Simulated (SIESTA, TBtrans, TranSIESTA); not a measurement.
# Transport through Cu(111) with the stacking steps -

Which level of theory is enough for the transmission of Cu(111) with the stacking steps -? The current runs along the third cell vector; the first and last atoms are layers of the leads.

Main program and level: SIESTA 5.4.2, TranSIESTA 5.4.2 and TBtrans 5.4.2; PBE, numerical atomic orbitals (DZP), PseudoDojo norm-conserving files converted to PSML; other levels are named step by step, in the first sound run; inputs show where later runs differ.

In doubt: a PseudoDojo file used here is known to give poor structures and forces, which bears on pressures, cells, forces and phonons.

### 1. Set-up

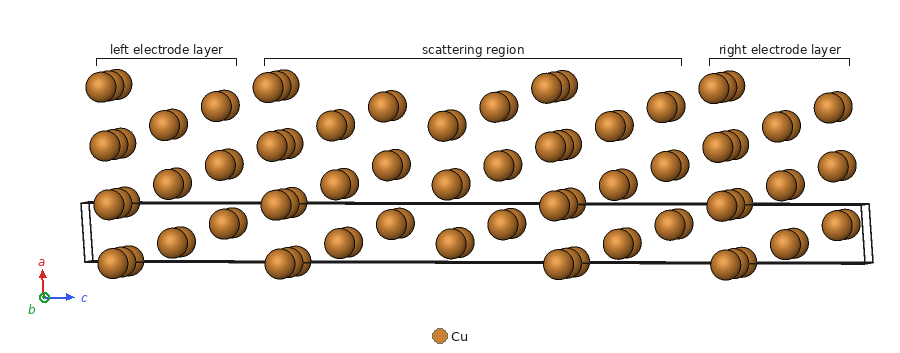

The cell as given, from the side, with the c axis across the page (copper orange). 3×2×1 cells are drawn. Some periodic images of atoms are drawn too.

The cell holds 14 atoms: 14 Cu. Its edges and angles: a = 2.574 Å, b = 2.574 Å, c = 29.422 Å, α = 90.0°, β = 90.0°, γ = 60.0°. Regions: left electrode layer, 3 atoms (3 Cu); scattering region, 8 atoms (8 Cu); right electrode layer, 3 atoms (3 Cu). The structure's axis is c.

Coordinates:

```cif
data_structure
_symmetry_space_group_name_H-M 'P 1'
_symmetry_Int_Tables_number 1
_cell_length_a 2.5739
_cell_length_b 2.5739
_cell_length_c 29.4218
_cell_angle_alpha 90.000
_cell_angle_beta 90.000
_cell_angle_gamma 60.000
_cell_volume 168.80
loop_
_atom_site_label
_atom_site_type_symbol
_atom_site_fract_x
_atom_site_fract_y
_atom_site_fract_z
_atom_site_occupancy
Cu1 Cu 0.00000 0.00000 0.03571 1
Cu2 Cu 0.33333 0.33333 0.10714 1
Cu3 Cu 0.66667 0.66667 0.17857 1
Cu4 Cu 0.00000 0.00000 0.25000 1
Cu5 Cu 0.33333 0.33333 0.32143 1
Cu6 Cu 0.66667 0.66667 0.39286 1
Cu7 Cu 0.33333 0.33333 0.46429 1
Cu8 Cu 0.66667 0.66667 0.53571 1
Cu9 Cu 0.00000 0.00000 0.60714 1
Cu10 Cu 0.33333 0.33333 0.67857 1
Cu11 Cu 0.66667 0.66667 0.75000 1
Cu12 Cu 0.00000 0.00000 0.82143 1
Cu13 Cu 0.33333 0.33333 0.89286 1
Cu14 Cu 0.66667 0.66667 0.96429 1
```

### 2. Bulk run of the lead

The half-infinite leads enter through self-energies, which come from the Hamiltonian of one bulk principal layer. This run also gives the lead's Fermi level, to which the junction is matched.

Input file ELEC.fdf:

```
SystemLabel ELEC
NumberOfAtoms 3
NumberOfSpecies 1
%block ChemicalSpeciesLabel
  1 29 Cu
%endblock ChemicalSpeciesLabel
LatticeConstant 1.0 Ang
%block LatticeVectors
  2.573869 0.000000 0.000000
  1.286934 2.229036 0.000000
  0.000000 0.000000 6.304665
%endblock LatticeVectors
AtomicCoordinatesFormat Ang
%block AtomicCoordinatesAndAtomicSpecies
  0.000000 0.000000 1.050777 1
  1.286934 0.743012 3.152332 1
  2.573869 1.486024 5.253887 1
%endblock AtomicCoordinatesAndAtomicSpecies
XC.Functional GGA
XC.Authors PBE
PAO.BasisSize DZP
PAO.EnergyShift 0.01 Ry
PAO.SplitNorm 0.15
Mesh.Cutoff 300 Ry
ElectronicTemperature 300 K
Spin non-polarized
MaxSCFIterations 200
SCF.MustConverge true
SCF.DM.Tolerance 0.0001
SCF.H.Tolerance 0.001 eV
SCF.Mixer.Method Pulay
SCF.Mixer.Weight 0.05
SCF.Mixer.History 10
WriteMullikenPop 1
%block kgrid.MonkhorstPack
  10 0 0 0.0
  0 10 0 0.0
  0 0 16 0.0
%endblock kgrid.MonkhorstPack
Diag.ParallelOverK true
TS.HS.Save true
```

Launch:

```console
OMP_NUM_THREADS=1 mpirun -n 4 siesta ELEC.fdf > dzp.lead.out
```

What it wrote:

```text
[set-up: chosen lines alone; mixer, timer, moment and ruler lines and repeats of a warning are left out throughout]
                           *  WELCOME TO SIESTA  *
reinit: Reading from file ELEC.fdf
reinit: System Label: ELEC
Semicore shell(s) with  8 electrons included in the valence for Cu
%block PAO.Basis                 # Define Basis set
# WARNING: This information might be incomplete!
Cu                    5                    # Species label, number of l-shells
 n=3   0   1                         # n, l, Nzeta
   2.152
   1.000
 n=4   0   2                         # n, l, Nzeta
   6.292      4.520
   1.000      1.000
 n=3   1   1                         # n, l, Nzeta
   2.384
   1.000
 n=4   1   1                         # n, l, Nzeta
   6.292
   1.000
 n=3   2   2                         # n, l, Nzeta
   4.057      2.474
   1.000      1.000
%endblock PAO.Basis
siesta: System type = bulk
initatomlists: Number of atoms, orbitals, and projectors:      3    57    54
redata: Spin configuration                          = none
redata: Mesh Cutoff                                 =   300.0000 Ry
redata: Max. number of SCF Iter                     =      200
Total number of electrons:    57.000000
siesta: k-grid: Number of k-points = 860
Attempting to read DM from file... Failed...
InitMesh: MESH = 24 x 24 x 72 = 41472
InitMesh: Mesh cutoff (required, used) =   300.000   320.398 Ry
[...]
iscf     Eharris(eV)        E_KS(eV)     FreeEng(eV)     dDmax    Ef(eV) dHmax(eV)
   scf:    1   -15344.131937   -15433.377579   -15433.385289  1.852031  3.752233 26.736284
   scf:    2   -15457.492675   -15445.823510   -15445.830769  0.358534  2.918923 22.424273
   scf:    3   -15483.107431   -15474.978180   -15474.980257  1.241837 -0.849146  0.224823
   scf:    4   -15474.995008   -15474.990156   -15474.992374  0.023111 -0.817094  0.262112
   scf:    5   -15474.980132   -15474.987189   -15474.989606  0.070566 -0.986134  0.273293
   scf:    6   -15474.995264   -15474.992287   -15474.994626  0.016340 -0.992355  0.074581
   scf:    7   -15474.987157   -15474.990872   -15474.993134  0.008142 -1.040005  0.177979
   scf:    8   -15474.993247   -15474.992579   -15474.994893  0.005737 -1.014231  0.011071
mix: Pulay -- inversion failed, > SVD [rank/size] 4 / 7
   scf:    9   -15474.992582   -15474.992583   -15474.994900  0.000868 -1.014512  0.002954
   scf:   10   -15474.992582   -15474.992583   -15474.994900  0.000024 -1.014362  0.002208
   scf:   11   -15474.992583   -15474.992583   -15474.994900  0.000024 -1.014256  0.002043
   scf:   12   -15474.992583   -15474.992583   -15474.994900  0.000310 -1.012719  0.000623
   scf:   13   -15474.992583   -15474.992584   -15474.994899  0.000277 -1.013174  0.003967
   scf:   14   -15474.992582   -15474.992583   -15474.994900  0.000167 -1.012782  0.000613
   scf:   15   -15474.992583   -15474.992583   -15474.994900  0.000033 -1.012716  0.000002
SCF Convergence by DM+H criterion
max |DM_out - DM_in|         :     0.0000325305
max |H_out - H_in|      (eV) :     0.0000022247
SCF cycle converged after 15 iterations
[...]
siesta: E_KS(eV) =           -15474.9926
[...]
Max    0.000018    constrained
[...]
siesta: Final energy (eV):
siesta:  Band Struct. =   -2094.296909
siesta:       Kinetic =    7095.382600
siesta:       Hartree =    4651.602925
siesta:         Edftu =       0.000000
siesta:       Eso     =       0.000000
siesta:    Ext. field =       0.000000
siesta:         Exch. =   -1806.920002
siesta:         Corr. =     -95.827488
siesta:     Bulk bias =       0.000000
siesta:   Exch.-corr. =   -1902.747491
siesta:  Ion-electron =  -16525.326271
siesta:       Ion-ion =   -8793.904346
siesta:       Ekinion =       0.000000
siesta: D3 dispersion =       0.000000
siesta:         Total =  -15474.992583
siesta:         Fermi =      -1.012716
[...]
WARNING: BASIS_ENTHALPY and BASIS_HARRIS_ENTHALPY files are deprecated. They will be removed in future releases.
[...]
Mulliken Atomic Populations:
Atom #   charge [q] valence [e]  Species
     1    -0.000000   19.000000  Cu
     2     0.000000   19.000000  Cu
     3    -0.000000   19.000000  Cu
--------------------
 Total     0.000000
[...]
Job completed
Job completed
```

The job ended after 14 s (4 MPI ranks of Intel Xeon Platinum 8559C (Emerald Rapids), shared host; peak memory 0.66 GiB).

Numbers from this step:

| Quantity | Value |
| --- | --- |
| free energy | -15474.9949 eV |
| Fermi energy | -1.013 eV |
| orbitals | 57 |
| largest coupling past the next principal layer | 0 eV |

SIESTA lists orbital radii in bohr. The longest on the lead's atoms, 6.29 bohr, is 3.33 Å, so two such orbitals overlap up to 6.66 Å; the nearest atoms of layers two apart are 8.54 Å apart. The projectors of the pseudopotentials let the Hamiltonian reach a little farther than the overlap.

The open system couples each principal layer to its neighbours alone. The stored Hamiltonian has no element past the next layer.

### 3. The junction at zero bias, case PBE, DZP

This step: PBE, numerical atomic orbitals (DZP), PseudoDojo norm-conserving files converted to PSML; open system by non-equilibrium Green functions (TranSIESTA 5.4.2).

The scattering region is made self-consistent with the leads attached; the density comes from a contour in the complex plane, and the charge is free to flow in or out.

Input file DEV.fdf:

```
SystemLabel DEV
NumberOfAtoms 14
NumberOfSpecies 1
%block ChemicalSpeciesLabel
  1 29 Cu
%endblock ChemicalSpeciesLabel
LatticeConstant 1.0 Ang
%block LatticeVectors
  2.573869 0.000000 0.000000
  1.286934 2.229036 0.000000
  0.000000 0.000000 29.421770
%endblock LatticeVectors
AtomicCoordinatesFormat Ang
%block AtomicCoordinatesAndAtomicSpecies
  0.000000 0.000000 1.050777 1
  1.286934 0.743012 3.152332 1
  2.573869 1.486024 5.253887 1
  0.000000 0.000000 7.355442 1
  1.286934 0.743012 9.456997 1
  2.573869 1.486024 11.558552 1
  1.286934 0.743012 13.660107 1
  2.573869 1.486024 15.761662 1
  0.000000 0.000000 17.863217 1
  1.286934 0.743012 19.964772 1
  2.573869 1.486024 22.066327 1
  0.000000 0.000000 24.167882 1
  1.286934 0.743012 26.269437 1
  2.573869 1.486024 28.370992 1
%endblock AtomicCoordinatesAndAtomicSpecies
XC.Functional GGA
XC.Authors PBE
PAO.BasisSize DZP
PAO.EnergyShift 0.01 Ry
PAO.SplitNorm 0.15
Mesh.Cutoff 300 Ry
ElectronicTemperature 300 K
Spin non-polarized
MaxSCFIterations 200
SCF.MustConverge true
SCF.DM.Tolerance 0.002
SCF.H.Tolerance 0.03 eV
TS.SCF.DM.Tolerance 0.0001
TS.SCF.H.Tolerance 2.205e-04 Ry
SCF.Mixer.Method Pulay
SCF.Mixer.Weight 0.05
SCF.Mixer.History 10
WriteMullikenPop 1
%block kgrid.MonkhorstPack
  10 0 0 0.0
  0 10 0 0.0
  0 0 2 0.0
%endblock kgrid.MonkhorstPack
%block TS.Elecs
  Left
  Right
%endblock TS.Elecs
%block TS.Elec.Left
  HS ELEC.TSHS
  chemical-potential Left
  semi-inf-direction -A3
  electrode-position 1
  bulk true
  Eta 0.0001 eV
  Out-of-core true
  tbt.Out-of-core false
%endblock TS.Elec.Left
%block TS.Elec.Right
  HS ELEC.TSHS
  chemical-potential Right
  semi-inf-direction +A3
  electrode-position end -1
  bulk true
  Eta 0.0001 eV
  Out-of-core true
  tbt.Out-of-core false
%endblock TS.Elec.Right
%block TS.ChemPots
  Left
  Right
%endblock TS.ChemPots
%block TS.ChemPot.Left
  mu V/2
  contour.eq
    begin
      C-Left
      T-Left
    end
%endblock TS.ChemPot.Left
%block TS.Contour.C-Left
  part circle
  from -130.0 eV + V/2 to -10 kT + V/2
  points 40
  method g-legendre
%endblock TS.Contour.C-Left
%block TS.Contour.T-Left
  part tail
  from prev to inf
  points 10
  method g-fermi
%endblock TS.Contour.T-Left
%block TS.ChemPot.Right
  mu -V/2
  contour.eq
    begin
      C-Right
      T-Right
    end
%endblock TS.ChemPot.Right
%block TS.Contour.C-Right
  part circle
  from -130.0 eV - V/2 to -10 kT - V/2
  points 40
  method g-legendre
%endblock TS.Contour.C-Right
%block TS.Contour.T-Right
  part tail
  from prev to inf
  points 10
  method g-fermi
%endblock TS.Contour.T-Right
TS.Elecs.Neglect.Principal true
TS.Contours.Eq.Pole 2.5 eV
%block TS.Contours.nEq
  neq
%endblock TS.Contours.nEq
%block TS.Contour.nEq.neq
  part line
  from -|V|/2 - 5 kT to |V|/2 + 5 kT
  delta 0.02 eV
  method mid-rule
%endblock TS.Contour.nEq.neq
Diag.ParallelOverK true
SaveElectrostaticPotential true
DM.UseSaveDM true
SolutionMethod transiesta
TS.Voltage 0 eV
TS.SCF.dQ.Converge false
TS.Contours.nEq.Eta 0.005 eV
```

Launch:

```console
OMP_NUM_THREADS=1 mpirun -n 4 siesta DEV.fdf > dzp.scf0.out
```

What it wrote:

```text
[set-up: chosen lines alone; mixer, timer, moment and ruler lines and repeats of a warning are left out throughout]
                           *  WELCOME TO SIESTA  *
reinit: Reading from file DEV.fdf
reinit: System Label: DEV
Semicore shell(s) with  8 electrons included in the valence for Cu
# WARNING: This information might be incomplete!
siesta: System type = bulk
initatomlists: Number of atoms, orbitals, and projectors:     14   266   252
redata: Spin configuration                          = none
redata: Mesh Cutoff                                 =   300.0000 Ry
redata: Max. number of SCF Iter                     =      200
Total number of electrons:   266.000000
siesta: k-grid: Number of k-points = 116
Electrode: Left has very few k-points in the semi-infinite direction, at least 20 is recommended.
ts: Voltage                                         =    0.0000 Volts
ts: Electronic temperature                          =  300.000000 K
ts: Solution method                                 =    BTD
ts:           >> Electrodes <<
ts: >> Left
ts:   Semi-infinite direction for electrode         = negative wrt. E3
ts:   Chemical shift                                =    0.000000 eV
ts:   Electronic temperature                        =  300.000000 K
ts:   Bulk H, S in electrode region                 =    T
ts: >> Right
ts:   Semi-infinite direction for electrode         = positive wrt. E3
ts:   Chemical shift                                =    0.000000 eV
ts:   Electronic temperature                        =  300.000000 K
ts:   Bulk H, S in electrode region                 =    T
ts:            >> Residual contour <<
ts:    Number of poles                              =   16
ts:          >> Equilibrium contour <<
 Left principal cell is perfect!
 Right principal cell is perfect!
Attempting to read DM, EDM from TSDE file... Failed...
Attempting to read DM from file... Failed...
transiesta: Initialization run using siesta
InitMesh: MESH = 24 x 24 x 320 = 184320
InitMesh: Mesh cutoff (required, used) =   300.000   320.398 Ry
[...]
iscf     Eharris(eV)        E_KS(eV)     FreeEng(eV)     dDmax    Ef(eV) dHmax(eV)
   scf:    1   -71605.579305   -72022.305643   -72022.339795  1.980022  3.744267 31.643080
   scf:    2   -72018.495834   -72043.477996   -72043.507817  0.386925  2.806248138.118255
   scf:    3   -71576.417200   -71849.616588   -71849.653440  0.085034  3.259989303.554419
   scf:    4   -72085.520479   -71998.526197   -71998.553419  0.695672  0.589487236.833813
   scf:    5   -72196.873515   -72204.345511   -72204.354101  0.653959 -2.641943 42.595799
   scf:    6   -72209.886848   -72207.236151   -72207.245786  0.015186 -2.533555 37.765353
   scf:    7   -72208.666809   -72207.960535   -72207.970312  0.002030 -2.529296 36.157965
   scf:    8   -72217.120487   -72213.159715   -72213.170556  0.016845 -2.421164 23.462656
   scf:    9   -72216.082585   -72214.739744   -72214.750545  0.004700 -2.411756 17.304330
   scf:   10   -72217.071191   -72216.138146   -72216.148648  0.011424 -2.357529  8.794245
   scf:   11   -72215.585174   -72215.880581   -72215.891280  0.006824 -2.367593 10.458436
   scf:   12   -72216.072068   -72216.540127   -72216.549987  0.014388 -2.377116  4.836817
   scf:   13   -72213.915781   -72215.705878   -72215.715800  0.046883 -2.451765  9.458736
   scf:   14   -72216.867786   -72216.585214   -72216.595021  0.024876 -2.459068  3.014658
   scf:   15   -72216.574934   -72216.604110   -72216.613811  0.015677 -2.544768  1.109657
   scf:   16   -72216.631243   -72216.627849   -72216.637545  0.002046 -2.561215  1.359487
   scf:   17   -72216.630512   -72216.629226   -72216.638919  0.001747 -2.567983  1.202003
   scf:   18   -72216.633667   -72216.634646   -72216.644341  0.005706 -2.590663  0.178048
   scf:   19   -72216.634761   -72216.634746   -72216.644440  0.000249 -2.590679  0.037823
   scf:   20   -72216.634746   -72216.634804   -72216.644499  0.002279 -2.599221  0.081838
   scf:   21   -72216.634791   -72216.634831   -72216.644526  0.000655 -2.600547  0.059119
   scf:   22   -72216.634846   -72216.634843   -72216.644540  0.000100 -2.600273  0.011633
SCF Convergence by DM+H criterion
max |DM_out - DM_in|         :     0.0001000826
max |H_out - H_in|      (eV) :     0.0116330363
SCF cycle converged after 22 iterations
[...]
*  WELCOME TO TRANSIESTA  *
[...]
transiesta: Charge distribution, target =    266.00000
Total charge                  [Q]  :    266.00000
Device                        [D]  :    151.76178
Left                          [E1] :    56.76179
Left                 / device [C1] :     0.23848
Right                         [E2] :    56.76250
Right                / device [C2] :     0.23754
Other                         [O]  :      0.23792
Excess charge                [dQ]  :  2.27374E-13
ts-q:         D        E1        C1        E2        C2         dQ
ts-q:   151.785    56.762     0.243    56.763     0.256  0.465E-01
[...]
iscf     Eharris(eV)        E_KS(eV)     FreeEng(eV)     dDmax    Ef(eV) dHmax(eV)
ts-scf:    1   -80956.953760   -80956.466776   -80956.466776  0.007738 -2.600273  1.501231
ts-q:   151.705    56.762     0.229    56.763    -0.131 -0.434E+00
ts-scf:    2   -80931.993431   -80947.146496   -80947.146496  0.162587 -2.600273 22.940644
ts-q:   151.673    56.762     0.129    56.763     0.193 -0.242E+00
ts-scf:    3   -80955.848071   -80953.438725   -80953.438725  0.137856 -2.600273  7.628947
ts-q:   151.737    56.762     0.288    56.763     0.270  0.581E-01
ts-scf:    4   -80961.430267   -80957.309880   -80957.309880  0.063828 -2.600273  4.344870
ts-q:   151.763    56.762     0.244    56.763     0.241  0.109E-01
ts-scf:    5   -80954.995117   -80956.243778   -80956.243778  0.017010 -2.600273  0.230914
ts-q:   151.763    56.762     0.241    56.763     0.240  0.526E-02
ts-scf:    6   -80956.064753   -80956.158884   -80956.158884  0.001379 -2.600273  0.079089
ts-q:   151.762    56.762     0.240    56.763     0.237  0.162E-02
ts-scf:    7   -80956.041727   -80956.103246   -80956.103246  0.000868 -2.600273  0.080620
ts-q:   151.762    56.762     0.239    56.763     0.237  0.847E-03
ts-scf:    8   -80956.068793   -80956.086633   -80956.086633  0.000392 -2.600273  0.068628
ts-q:   151.763    56.762     0.238    56.763     0.238  0.140E-02
ts-scf:    9   -80956.079982   -80956.082907   -80956.082907  0.000573 -2.600273  0.032647
ts-q:   151.763    56.762     0.238    56.763     0.237 -0.373E-03
ts-scf:   10   -80956.017646   -80956.051689   -80956.051689  0.000417 -2.600273  0.021081
ts-q:   151.763    56.762     0.238    56.763     0.238  0.111E-02
ts-scf:   11   -80956.090066   -80956.069710   -80956.069710  0.000320 -2.600273  0.015650
ts-q:   151.763    56.762     0.238    56.763     0.238  0.549E-03
ts-scf:   12   -80956.050533   -80956.060570   -80956.060570  0.000091 -2.600273  0.011051
ts-q:   151.763    56.762     0.238    56.763     0.237  0.395E-03
ts-scf:   13   -80956.054835   -80956.057825   -80956.057825  0.000056 -2.600273  0.000663
SCF Convergence by DM+H criterion
max |DM_out - DM_in|         :     0.0000558377
max |H_out - H_in|      (eV) :     0.0006627166
     Q(TS) - Q(dev)          :     0.0003945035
SCF cycle converged after 13 iterations
[...]
siesta: E_KS(eV) =           -72216.6766
[...]
Max    0.035183    constrained
[...]
Max    0.035183    constrained
[...]
transiesta: Charge distribution, target =    266.00000
Total charge                  [Q]  :    266.00039
Device                        [D]  :    151.76261
Left                          [E1] :    56.76179
Left                 / device [C1] :     0.23812
Right                         [E2] :    56.76250
Right                / device [C2] :     0.23746
Other                         [O]  :      0.23792
Excess charge                [dQ]  :  3.94503E-04
[...]
siesta: Final energy (eV):
siesta:  Band Struct. =  -10194.274624
siesta:       Kinetic =   33111.504214
siesta:       Hartree =   21286.878627
siesta:         Edftu =       0.000000
siesta:       Eso     =       0.000000
siesta:    Ext. field =       0.000000
siesta:         Exch. =   -8432.266404
siesta:         Corr. =    -447.203489
siesta:     Bulk bias =       0.000000
siesta:   Exch.-corr. =   -8879.469893
siesta:  Ion-electron =  -76697.625376
siesta:       Ion-ion =  -41037.964135
siesta:       Ekinion =       0.000000
siesta: D3 dispersion =       0.000000
siesta:         Total =  -72216.676563
ts:         E-dN  =       0.000000
ts:     Band Stru =   -5818.784011
ts:       Kinetic =   18924.216556
ts:      Ion-elec =  -71249.718979
ts:         Total =  -80956.057825
siesta:         Fermi =      -2.600273
[...]
WARNING: BASIS_ENTHALPY and BASIS_HARRIS_ENTHALPY files are deprecated. They will be removed in future releases.
[...]
Mulliken Atomic Populations:
Atom #   charge [q] valence [e]  Species
     1    -0.000140   19.000140  Cu
     2    -0.000040   19.000040  Cu
     3     0.000375   18.999625  Cu
     4    -0.001594   19.001594  Cu
     5     0.003915   18.996085  Cu
     6    -0.002553   19.002553  Cu
     7    -0.002720   19.002720  Cu
     8     0.003841   18.996159  Cu
     9    -0.001504   19.001504  Cu
    10     0.000133   18.999867  Cu
    11     0.000082   18.999918  Cu
    12     0.000009   18.999991  Cu
    13    -0.000042   19.000042  Cu
    14    -0.000157   19.000157  Cu
--------------------
 Total    -0.000395
[...]
Job completed
Job completed
```

Elapsed: 1.7 min, on 4 MPI ranks; peak memory 0.83 GiB.

Numbers from this step:

| Item | Value |
| --- | --- |
| orbitals | 266 |
| excess charge of the open region | 3.95e-4 e |

The open region is not held to a fixed charge; it ends 4.0e-4 electron over neutrality, which is small.

[end of part 1 of 3]

[Logs are printed without paths, hosts, clocks, repeated set-up lines and the standing remarks that a program may print on its own settings, such as how far it seeks lower states.]

[Hosts, paths, dates, database ids (printed as entryN), source tags and the programs' standing remarks are cut or masked in the printed files.]

[The hand estimate by Mott's formula is printed only where it lies within 25 % of the full integral.]
